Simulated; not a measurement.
# Pt(111) / 3.5 Å vacuum / Re(0001): current against voltage

How does Pt(111) / 3.5 Å vacuum / Re(0001) conduct as the bias rises, and where does the voltage fall?

Calculated with an electronic-structure code; plane-wave DFT, PBE, PAW files; density and current solved under bias between two reservoirs (Landauer), atoms on ideal sites; PAW set soft_1.

## 1. The structure

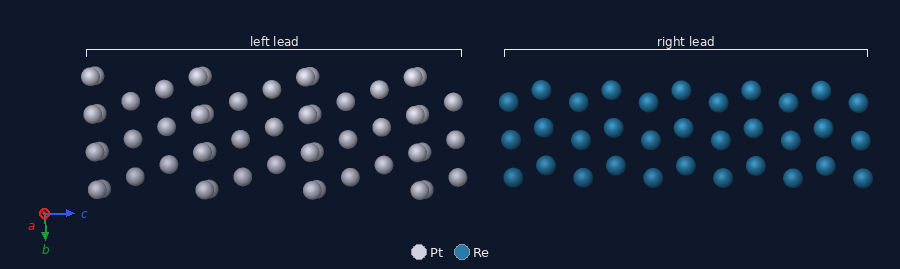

The starting structure, seen from the side, with the c axis across the page (platinum light grey, rhenium blue). 1×3×1 cells are drawn. Some periodic images of atoms are drawn too.

The cell holds 22 atoms: 11 Pt and 11 Re. Cell: a = 2.773 Å, b = 2.773 Å, c = 62.236 Å, α = 90.0°, β = 90.0°, γ = 120.0°. It derives from Pt and Re. Regions: left lead, 11 atoms (11 Pt); right lead, 11 atoms (11 Re). Vacuum lies along c.

## 2. Current against voltage

The density is solved on a 8×8 mesh with one point along the slab's normal, since vacuum closes the cell; the transmission takes a finer 18×18 mesh, because tunnelling weighs small parts of the zone. The current is taken at 300 K, and the energy step of 0.036 eV resolves that Fermi function; the density is filled with the wider smearing of 0.1 eV, which the coarser mesh needs. The outer part of each lead acts as a reservoir. Both signs of the bias are run because the two electrodes differ.

input.yaml reads:

```yaml
crystal:
  lattice:
    - [2.7731313745, 0.0, 0.0]
    - [-1.3865656872, 2.4016022183, 0.0]
    - [0.0, 0.0, 62.2357193815]
  atoms:
    - { symbol: Pt, position: [0.0, 0.0, 0.1124756019] }
    - { symbol: Pt, position: [0.3333333333, 0.6666666667, 0.1488574789] }
    - { symbol: Pt, position: [0.6666666667, 0.3333333333, 0.1852393559] }
    - { symbol: Pt, position: [0.0, 0.0, 0.2216212329] }
    - { symbol: Pt, position: [0.3333333333, 0.6666666667, 0.2580031098] }
    - { symbol: Pt, position: [0.6666666667, 0.3333333333, 0.2943849868] }
    - { symbol: Pt, position: [0.0, 0.0, 0.3307668638] }
    - { symbol: Pt, position: [0.3333333333, 0.6666666667, 0.3671487407] }
    - { symbol: Pt, position: [0.6666666667, 0.3333333333, 0.4035306177] }
    - { symbol: Pt, position: [0.0, 0.0, 0.4399124947] }
    - { symbol: Pt, position: [0.3333333333, 0.6666666667, 0.4762943717] }
    - { symbol: Re, position: [0.3333333333, 0.6666666667, 0.5325321726] }
    - { symbol: Re, position: [0.6666666667, 0.3333333333, 0.5680313952] }
    - { symbol: Re, position: [0.3333333333, 0.6666666667, 0.6035306177] }
    - { symbol: Re, position: [0.6666666667, 0.3333333333, 0.6390298403] }
    - { symbol: Re, position: [0.3333333333, 0.6666666667, 0.6745290628] }
    - { symbol: Re, position: [0.6666666667, 0.3333333333, 0.7100282853] }
    - { symbol: Re, position: [0.3333333333, 0.6666666667, 0.7455275079] }
    - { symbol: Re, position: [0.6666666667, 0.3333333333, 0.7810267304] }
    - { symbol: Re, position: [0.3333333333, 0.6666666667, 0.816525953] }
    - { symbol: Re, position: [0.6666666667, 0.3333333333, 0.8520251755] }
    - { symbol: Re, position: [0.3333333333, 0.6666666667, 0.8875243981] }
kpoints:
  mp_grid: { grid: [8, 8, 1] }
hamiltonian:
  xc: pbe
  pseudopotentials: { kind: paw, paw: { folder: soft_1 } }
scf:
  occupations: { method: fermi_dirac, width: 0.1 }
  max_iter: 80
output:
  current_voltage:
    leads: [[4, 5], [15, 17]]
    bias: [0.3, -0.3, 0.6, -0.6]
    kmesh: [18, 18]
    de: 0.036
    electrode_ends: [10, 11]
  write_potential: true
  write_density: true
  volumetric_format: npy
  elf: true
```

On the command line:

```sh
$ dft run input.yaml --threads 4 --pin off --max-ram 15360MiB --backend cpu --events-out ev --progress --plain --runs-dir out
```

Numbers of over 12 decimals in the logs are rounded to 6 here.

The program printed:

```text
Engine: dft, aarch64-unknown-linux-gnu
Pseudopotentials: kind: paw
Pseudopotential: Pt, paw, valence charge 18, recommended cutoff 420 eV (normal), soft_1/Pt.paw
Pseudopotential: Re, paw, valence charge 15, recommended cutoff 420 eV (normal), soft_1/Re.paw
Functional definition: PBE
  parameter kappa = 0.804
  parameter beta = 0.066725
  exchange = pbe_x(kappa = kappa, mu = beta*pi^2/3)
  correlation = pbe_c(beta = beta)
Crystal: 22 atoms, lattice volume = 414.487 Å³
Basis set: ecut = 420 eV, 8163 PW (Γ)
Bands: 218, of which v1, the nominal top of the filled ones, is band 182 counted from 1 (181 counted from 0)
Symmetry: 6 space group operations
Space group: P3m1 (ITA 156), of the structure as read, at distance tolerance 7.5e-5 Å
k-points: 10 of 64 (time reversal used)
Non-local potential: Pt, projectors of the file, l = 0: 3, l = 1: 2, l = 2: 2, l = 3: 1
Non-local potential: Re, projectors of the file, l = 0: 3, l = 1: 2, l = 2: 2, l = 3: 1
PAW form: soft (Blöchl's): semilocal exchange-correlation on the pseudo side does not see the compensation charge
PAW one-centre angular grid: Pt, 590 points (default); XC on 64 Gauss nodes
PAW one-centre angular grid: Re, 590 points (default); XC on 64 Gauss nodes
Initial density: superposition of atomic densities (neutral atoms: chi_scale 0, normalization atom)
Initial wavefunctions: pseudopotential atomic-orbital guess
Functional: x = pbe(κ = 0.804, μ = 0.219515), c = pbe(β = 0.066725)
SCF iter   1: F=—  HF=-257362.324882 eV  |F-HF|=—  |Δ(HF+E_count)|=         —  Δρ=1.53e-1  dr2=2.09e4  ethr=3.10e-3  ⟨swp⟩=7.1  Hψ=8233  notcnv=0  defer=12
preconditioner: auto → LDOS  [metal: Δε(μ)=0.025 eV  Ē_g=6.018 eV  σ=0.100 eV  W_gap=0.06  n_scr=118 (ndim 8)  ℏωp=24.9 eV  f_vac=0.174  D(μ)=16.93/eV (n_scr^D=142)  β→1.0]
SCF iter   2: F=—  HF=-257348.318180 eV  |F-HF|=—  |Δ(HF+E_count)|=    1.40e1  Δρ=1.17e-1  dr2=6.32e3  ethr=3.10e-3  ⟨swp⟩=3.0  Hψ=5754  notcnv=0  defer=38
SCF iter   3: F=—  HF=-257332.850018 eV  |F-HF|=—  |Δ(HF+E_count)|=    1.55e1  Δρ=3.46e-2  dr2=1.16e3  ethr=3.10e-3  ⟨swp⟩=3.0  Hψ=4622  notcnv=0  defer=120
SCF iter   4: F=—  HF=-257331.296395 eV  |F-HF|=—  |Δ(HF+E_count)|=    1.55e0  Δρ=1.28e-2  dr2=5.71e1  ethr=3.10e-3  ⟨swp⟩=2.3  Hψ=3004  notcnv=0  defer=120
SCF iter   5: F=—  HF=-257331.201199 eV  |F-HF|=—  |Δ(HF+E_count)|=   9.52e-2  Δρ=6.49e-3  dr2=4.66e1  ethr=3.10e-3  ⟨swp⟩=2.0  Hψ=2642  notcnv=0  defer=112
SCF iter   6: F=—  HF=-257331.148181 eV  |F-HF|=—  |Δ(HF+E_count)|=   5.30e-2  Δρ=3.52e-3  dr2=1.11e1  ethr=3.10e-3  ⟨swp⟩=2.0  Hψ=2796  notcnv=0  defer=102
SCF iter   7: F=—  HF=-257331.140037 eV  |F-HF|=—  |Δ(HF+E_count)|=   8.14e-3  Δρ=1.45e-3  dr2=8.11e-1  ethr=3.05e-3  ⟨swp⟩=1.6  Hψ=2276  notcnv=0  defer=102
SCF iter   8: F=—  HF=-257331.117224 eV  |F-HF|=—  |Δ(HF+E_count)|=   2.28e-2  Δρ=3.50e-4  dr2=5.04e-2  ethr=2.23e-4  ⟨swp⟩=1.8  Hψ=2715  notcnv=0  defer=104
SCF iter   9: F=—  HF=-257331.117242 eV  |F-HF|=—  |Δ(HF+E_count)|=   1.80e-5  Δρ=1.69e-4  dr2=4.14e-3  ethr=1.39e-5  ⟨swp⟩=1.3  Hψ=2291  notcnv=0  defer=104
SCF iter  10: F=—  HF=-257331.117227 eV  |F-HF|=—  |Δ(HF+E_count)|=   1.50e-5  Δρ=5.39e-5  dr2=1.01e-4  ethr=1.14e-6  ⟨swp⟩=1.5  Hψ=2267  notcnv=0  defer=104
SCF iter  11: F=—  HF=-257331.117253 eV  |F-HF|=—  |Δ(HF+E_count)|=   2.66e-5  Δρ=1.78e-5  dr2=5.53e-5  ethr=2.78e-8  ⟨swp⟩=2.1  Hψ=3086  notcnv=0  defer=104
SCF iter  12: F=—  HF=-257331.118391 eV  |F-HF|=—  |Δ(HF+E_count)|=   1.14e-3  Δρ=6.12e-6  dr2=4.47e-6  ethr=1.52e-8  ⟨swp⟩=1.1  Hψ=2182  notcnv=0  defer=104
SCF iter  13: F=—  HF=-257331.118391 eV  |F-HF|=—  |Δ(HF+E_count)|=   1.57e-7  Δρ=3.59e-6  dr2=3.23e-7  ethr=1.23e-9  ⟨swp⟩=2.0  Hψ=3011  notcnv=0  defer=104
SCF iter  14: F=-257331.118391 eV  HF=-257331.118391 eV  |F-HF|=9.00e-8  |Δ(HF+E_count)|=   1.28e-8  Δρ=2.40e-6  dr2=9.97e-8  ethr=2.75e-11  ⟨swp⟩=12.0  Hψ=6734  notcnv=0
SCF 1 converged in 14 iterations: F = -257331.118391 eV  dr2 = 9.97e-8
[...]
bias +0 V, iteration  1: dr2 2.26e-1 eV, mean Fermi level 17.6596 eV
bias +0 V, iteration  2: dr2 4.81e-2 eV, mean Fermi level 17.6575 eV
bias +0 V, iteration  3: dr2 2.14e-3 eV, mean Fermi level 17.6591 eV
bias +0 V, iteration  4: dr2 1.58e-4 eV, mean Fermi level 17.6601 eV
bias +0 V, iteration  5: dr2 1.13e-4 eV, mean Fermi level 17.6608 eV
bias +0 V, iteration  6: dr2 1.35e-5 eV, mean Fermi level 17.6610 eV
bias +0 V, iteration  7: dr2 1.20e-6 eV, mean Fermi level 17.6611 eV
bias +0 V, iteration  8: dr2 3.71e-7 eV, mean Fermi level 17.6611 eV
bias +0 V, iteration  9: dr2 5.34e-8 eV, mean Fermi level 17.6611 eV
bias +0.3 V, iteration  1: dr2 3.33e2 eV, mean Fermi level 17.6139 eV
bias +0.3 V, iteration  2: dr2 1.86e1 eV, mean Fermi level 17.6423 eV
bias +0.3 V, iteration  3: dr2 1.11e0 eV, mean Fermi level 17.6503 eV
bias +0.3 V, iteration  4: dr2 1.93e-2 eV, mean Fermi level 17.6525 eV
bias +0.3 V, iteration  5: dr2 3.89e-4 eV, mean Fermi level 17.6523 eV
[...]
bias -0.6 V, iteration  8: dr2 2.82e-5 eV, mean Fermi level 17.6742 eV
bias -0.6 V, iteration  9: dr2 8.94e-6 eV, mean Fermi level 17.6742 eV
bias -0.6 V, iteration 10: dr2 2.98e-6 eV, mean Fermi level 17.6742 eV
bias -0.6 V, iteration 11: dr2 4.15e-7 eV, mean Fermi level 17.6742 eV
bias -0.6 V, iteration 12: dr2 5.89e-9 eV, mean Fermi level 17.6742 eV
transmission: 137 of 1369 steps passed
transmission: 274 of 1369 steps passed
[...]
transmission: 1369 of 1369 steps passed
WARN: The output density's exchange-correlation potential varies sharply where the density is thin. Do not read a vacuum level from v_tot or v_xc, or from such a field of the output density. On a cell that repeats whose density bears no net charge and no dipole along the vacuum's axis use v_es (v_loc + v_h of the components); under efield.dipole_correction with no amplitude use v_es + v_field, which holds any externa [...]
SCF converged after 14 iterations
Free energy (F): -257331.118391 eV
Harris-Foulkes:  -257331.118391 eV  (|F-HF|=9.00e-8)
Internal energy: -257330.124020 eV  (E = F + TS)
E sigma→0 (E₀):  -257330.621206 eV
Entropy (-TS):   -0.994370 eV (-45.199 meV/atom)
Fermi energy:    17.654801 eV
--- Per-component energies (eV) ---
  E_band       = -4356.767016
  E_kinetic    = 12311.409151
  E_local      = -670066.680719  (includes V_loc(G=0)·N_el)
  E_nonlocal   = 3125.650912
  E_hartree    = 330802.030457
  E_xc         = -6474.143007
  E_vxc        = -6171.469478  (∫ρ·V_xc dr)
  E_paw        = -200073.028300  (= ΣΔE_a)
  E_vpaw       = -5159.695134  (= ΣTr[D̂ρ^β])
  E_aug_tail   = 0.013033  (compensation charges beyond the density's cutoff)
  E_ewald      = 273044.624452
  E_smearing   = -0.994370  (= −TS)
  E_closure    = -0.000000  (closes the sum)
  Σ components = -257331.118391   (vs F -257331.118391, Δ=0.00e0)
--- Band table (eV; the first three rows and the last of 10) ---
  k-point 0: bands = [... 178 lower, 16.5827, 16.5827, 16.7364, 16.7364, 16.7438, 16.7438, 16.7921, 16.8864, ... 32 higher]
  k-point 1: bands = [... 178 lower, 16.6743, 16.6917, 16.7734, 16.7831, 16.8443, 16.8620, 16.9697, 17.0340, ... 32 higher]
  k-point 2: bands = [... 178 lower, 16.8823, 16.9200, 17.0224, 17.1401, 17.1806, 17.2896, 17.4481, 17.4717, ... 32 higher]
  k-point 9: bands = [... 178 lower, 17.6412, 17.6908, 17.7041, 17.8443, 18.2355, 18.8506, 19.6017, 19.7591, ... 32 higher]
--- Current–voltage curve ---
  leads      : [4, 5] from 7.00 to 29.64 and [15, 17] from 33.14 to 55.24 Å, reservoirs outside 21.41 and 41.18
  electrodes : end at 29.64 and 33.14 Å
  density    : 238 bands, filled at a thermal energy of 1.000e-1 eV; current at 300 K
  bias (V)   current (A)   every other point   every other energy   edges, levels   drop (V)   electrons moved   misfit (meV)   iterations
        +0      0.0000e0            0.0000e0             0.0000e0        0.0000e0     +0.000            0.00e0           68.8   9
      +0.3     5.3388e-6           4.1493e-6            5.3302e-6       6.0401e-8     +0.253           2.16e-3           46.1   10
      -0.3    -3.7581e-6          -2.8682e-6           -3.7619e-6       1.7839e-8     -0.257          -3.34e-3           83.8   13
      +0.6     1.1463e-5           1.0433e-5            1.1441e-5       1.0743e-7     +0.504           3.54e-3           55.8   9
      -0.6    -8.2048e-6          -6.8386e-6           -8.2170e-6       6.6685e-8     -0.527          -8.60e-3           91.7   12
  At 0 V the conductance is 1.3633e-5 S, 2.0470e14 S/m².
```

Run time: 12 min. Hardware: 4 threads of Arm Neoverse V2, shared host; peak memory 2.7 GiB; 41 min of CPU time.

This step gave:

```yaml
free_energy: -257331.1184 eV
energy_at_zero_smearing: -257330.6212 eV
fermi_energy: 17.65 eV
conductance_at_0_v: 2.05e14 S/m²
conductance_at_0_v_per_cell: 0.1759 G₀
current_at_0p3_v: 5.34e-6 A
voltage_drop_at_0p3_v: 0.2527 V
current_at_minus_0p3_v: -3.76e-6 A
voltage_drop_at_minus_0p3_v: -0.2567 V
current_at_0p6_v: 1.15e-5 A
voltage_drop_at_0p6_v: 0.5041 V
current_at_minus_0p6_v: -8.20e-6 A
voltage_drop_at_minus_0p6_v: -0.5272 V
cell_area: 6.660 Å²
i_v_at_the_lowest_positive_bias_per_cell: 0.2297 G₀
```

Cell area 6.660 Å². Current through one cell, I against bias:

| bias (V) | current through one cell, I (μA) |
| --- | --- |
| -0.600 | -8.20 |
| -0.300 | -3.76 |
| 0.000 | 0 |
| 0.300 | 5.34 |
| 0.600 | 11.5 |

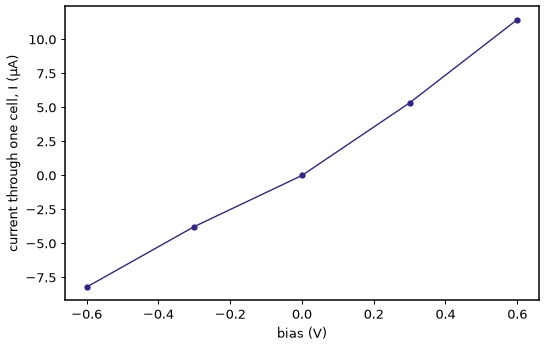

Current through one cell, I against bias.

Curves for up to five of the biases; the window between the two Fermi levels is ±V/2. The transmission per spin, zone mean by energy, zero at the mean Fermi level; read off at these points:

| energy (eV) | 0 V | 0.3 V | -0.3 V | 0.6 V | -0.6 V |
| --- | --- | --- | --- | --- | --- |
| -0.50 | - | - | - | 0.243 | 0.378 |
| -0.40 | - | 0.282 | 0.297 | 0.235 | 0.336 |
| -0.30 | - | 0.259 | 0.264 | 0.251 | 0.279 |
| -0.29 | - | 0.268 | 0.262 | 0.247 | 0.275 |
| -0.20 | 0.223 | 0.203 | 0.246 | 0.240 | 0.249 |
| -0.18 | 0.232 | 0.199 | 0.228 | 0.246 | 0.236 |
| -0.10 | 0.183 | 0.200 | 0.197 | 0.249 | 0.231 |
| 0.00 | 0.168 | 0.227 | 0.147 | 0.260 | 0.158 |
| 0.10 | 0.214 | 0.247 | 0.135 | 0.258 | 0.124 |
| 0.18 | 0.232 | 0.306 | 0.163 | 0.239 | 0.100 |
| 0.20 | 0.243 | 0.280 | 0.177 | 0.227 | 0.105 |
| 0.30 | - | 0.209 | 0.222 | 0.255 | 0.119 |
| 0.32 | - | 0.207 | 0.235 | 0.268 | 0.149 |
| 0.36 | - | 0.207 | 0.228 | 0.282 | 0.163 |
| 0.40 | - | 0.229 | 0.198 | 0.263 | 0.169 |
| 0.50 | - | - | - | 0.272 | 0.213 |

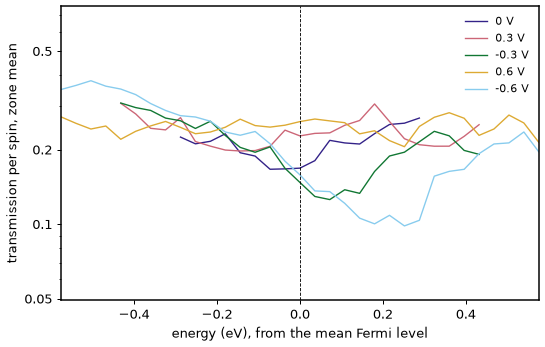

Transmission per spin, zone mean, plotted against energy.

Open channels of the leads at 0 V, zone mean against energy, zero at the Fermi level:

| energy (eV) | channels left | channels right |
| --- | --- | --- |
| -0.288 | 1.84 | 1.44 |
| -0.252 | 1.97 | 1.38 |
| -0.216 | 2.06 | 1.35 |
| -0.180 | 2.08 | 1.40 |
| -0.144 | 2.12 | 1.28 |
| -0.108 | 1.93 | 1.36 |
| -0.072 | 1.90 | 1.32 |
| -0.036 | 1.95 | 1.32 |
| 0.000 | 1.84 | 1.36 |
| 0.036 | 1.79 | 1.31 |
| 0.072 | 1.72 | 1.30 |
| 0.108 | 1.60 | 1.27 |
| 0.144 | 1.44 | 1.28 |
| 0.180 | 1.29 | 1.30 |
| 0.216 | 1.19 | 1.36 |
| 0.252 | 1.21 | 1.32 |
| 0.288 | 1.05 | 1.36 |

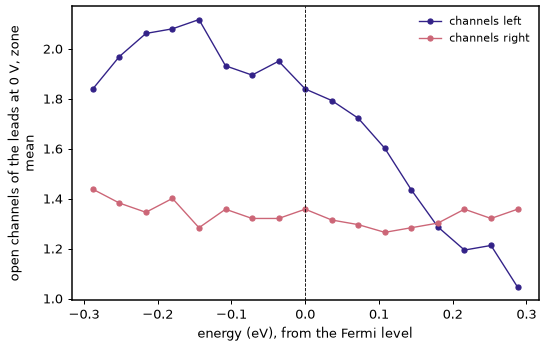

Open channels of the leads at 0 V, zone mean against energy.

Hartree potential energy less that at 0 V, planar mean against z:

| z (Å) | 0.3 V (eV) | -0.3 V (eV) | 0.6 V (eV) | -0.6 V (eV) |
| --- | --- | --- | --- | --- |
| 0 | -0.0141 | 0.0104 | -0.0286 | 0.0198 |
| 10 | 0.140 | -0.139 | 0.280 | -0.283 |
| 20 | 0.126 | -0.130 | 0.250 | -0.269 |
| 30 | 0.116 | -0.124 | 0.236 | -0.256 |
| 40 | -0.117 | 0.120 | -0.237 | 0.246 |
| 50 | -0.156 | 0.156 | -0.313 | 0.309 |
| 60 | -0.0761 | 0.0744 | -0.153 | 0.147 |

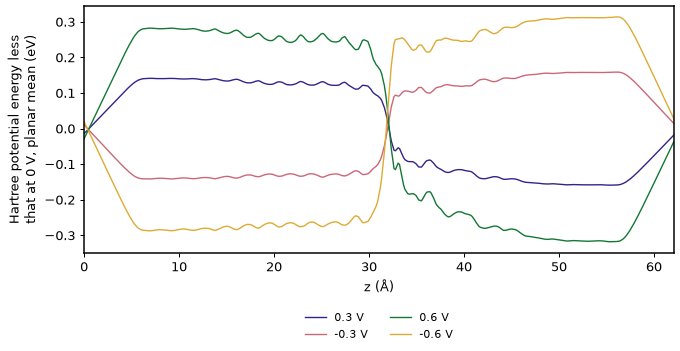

Hartree potential energy less that at 0 V, planar mean, plotted against z.

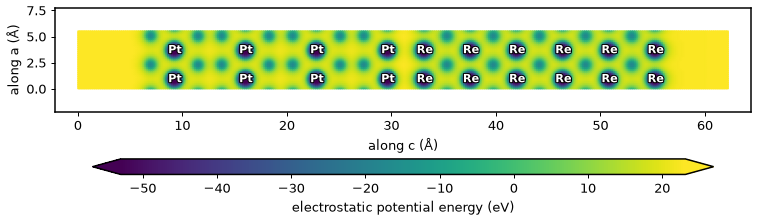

Electrostatic potential energy in the ca plane at fractional y = 0.667, with atoms of Pt and Re within 0.2 Å of it. With pseudopotentials it is smooth inside the atoms' cores, unlike the true potential.

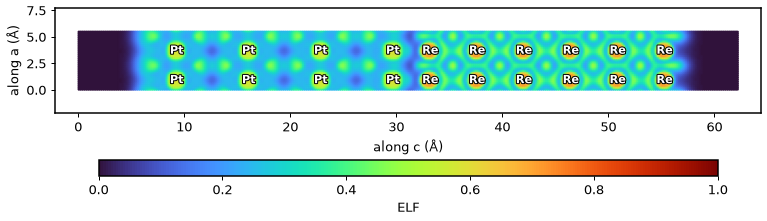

ELF in the ca plane at fractional y = 0.667, with atoms of Pt and Re within 0.2 Å of it. It is the smooth field of the valence electrons, not physical close to the nuclei.

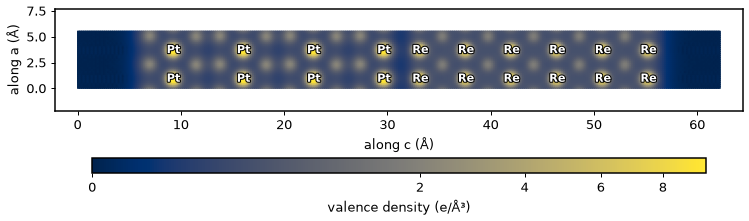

Valence density in the ca plane at fractional y = 0.667, with atoms of Pt and Re within 0.2 Å of it. It is the smooth field of the valence electrons, not physical close to the nuclei. The colour scale is stretched toward low values.

The biased cycles converged, and the potential of a lead differs from one period to the next by at most 92 meV, more than the few hundredths of an eV wanted.

By hand: at 0.6 V the transmission averages 0.245 per spin between −V/2 and V/2, so I ≈ G0 T V = 7.748×10⁻⁵ S × 0.245 × 0.6 V = 1.1e-5 A, against 1.1e-5 A from the program's sum.

## 3. Differences of the sweep

This step: plane-wave DFT, PBE, PAW files; density and current solved under bias between two reservoirs (Landauer), differences of the sweep; PAW set soft_1.

The dI/dV by differences by bias:

| bias (V) | dI/dV by differences (G0 a cell) |
| --- | --- |
| -0.450 | 0.191 |
| -0.150 | 0.162 |
| 0.150 | 0.230 |
| 0.450 | 0.263 |

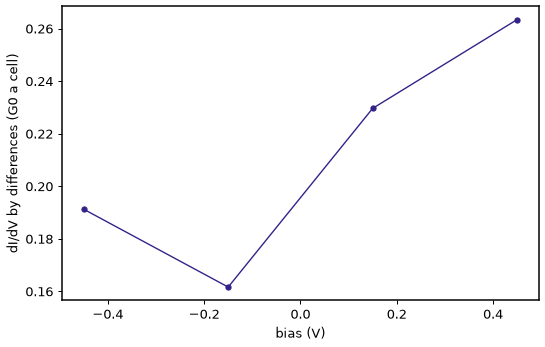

dI/dV by differences against bias.

Rectification, by row:

| \|V\| (V) | I(+V) / \|I(-V)\| |
| --- | --- |
| 0.3 | 1.421 |
| 0.6 | 1.397 |

## 4. Results

- conductance at 0 V: 2.0e14 S/m²
- current density at -0.6 V: -1.23e14 A/m²
- current density at -0.3 V: -5.64e13 A/m²
- current density at 0.3 V: 8.02e13 A/m²
- current density at 0.6 V: 1.72e14 A/m²
- voltage drop at 0.6 V: 0.504 V

The junction passes 1.7e14 A/m² at 0.6 V and has a conductance of 2.0e14 S/m² at 0 V. With 0.18 G0 per surface cell the junction lies between tunnelling and contact. 84.0 % of the bias falls between the cuts in the two leads at 0.6 V, the rest at the reservoirs. From 0.3 to 0.6 V in size, I/V changes by a factor of 1.1 on the positive branch (near linear) and 1.1 on the negative one (near linear). The conductance at 0 V is 0.77 times I/V at 0.3 V: the 0 V transmission averaged over ±0.15 eV is 0.19; the step from there to 0.23 is the change of the transmission under bias. At ±0.6 V the current is 1.4 times larger when the lower lead has the higher Fermi level, and the half mesh gives the same sense (1.5). The leads' potential fails to repeat by up to 92 meV, more than the few hundredths of an eV wanted. On every other k-point the current differs by up to 24 % (at -0.3 V), so the mesh isn't converged. Spin-orbit coupling is left out, which matters for Pt and Re. Re(0001) is stretched by 0.45 % in plane to fit Pt(111), at its own atomic volume.

[Logs are printed without paths, hosts, clocks, repeated set-up lines and the standing remarks that a program may print on its own settings, such as how far it seeks lower states.]

[Hosts, paths, dates, database ids (printed as entryN), source tags and the programs' standing remarks are cut or masked in the printed files.]
